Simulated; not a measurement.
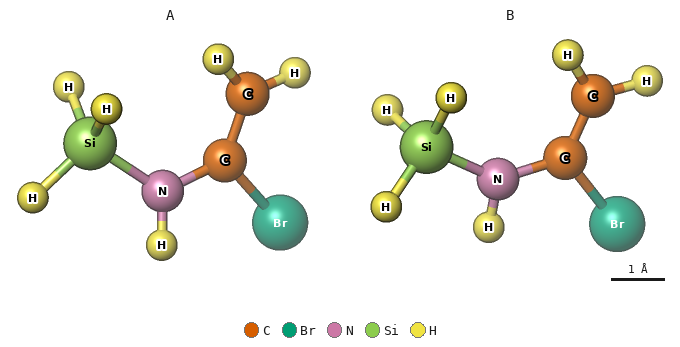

Two geometries of C$_{2}$H$_{6}$BrNSi (coarse preliminary run), drawn at one scale. One is the start of a relaxation, the other its converged end. A ball-and-stick model, seen from a free direction.

These are results of RKS PBE-D4/def2-SVP, not measurements. Set-up: force threshold 0.03 eV/Å; at most 200 steps.

Question: Which geometry has the lower energy?

Answer: Structure A is the relaxed one. The start comes from a force field. Over 15 geometry steps the energy falls by 0.535 eV. The largest force component goes from 4 to 0.026 eV/Å. The forces were under the threshold at step 7 (counted from 0), but the run went on from there. The largest move after the best rigid fit is that of an H atom, 0.64 Å. By element the largest moves are H 0.64 Å, N 0.26 Å, Br 0.17 Å, C 0.12 Å, Si 0.10 Å. Among the contacts that change: N–Si 1.671 → 1.769 Å, Br–C 1.875 → 1.926 Å, C–C 1.305 → 1.351 Å, H–Si 1.455 → 1.500 Å. Bond angles that change, for instance: C–N–Si 138.8° → 124.5°, Si–N–H 111.9° → 119.9°, H–C–H 112.1° → 118.5°. Among other motions, groups turn about N–Si by about 40°, C–N by about 20°. Cost: 27 s on 4 threads of Arm Neoverse V1 (shared host).
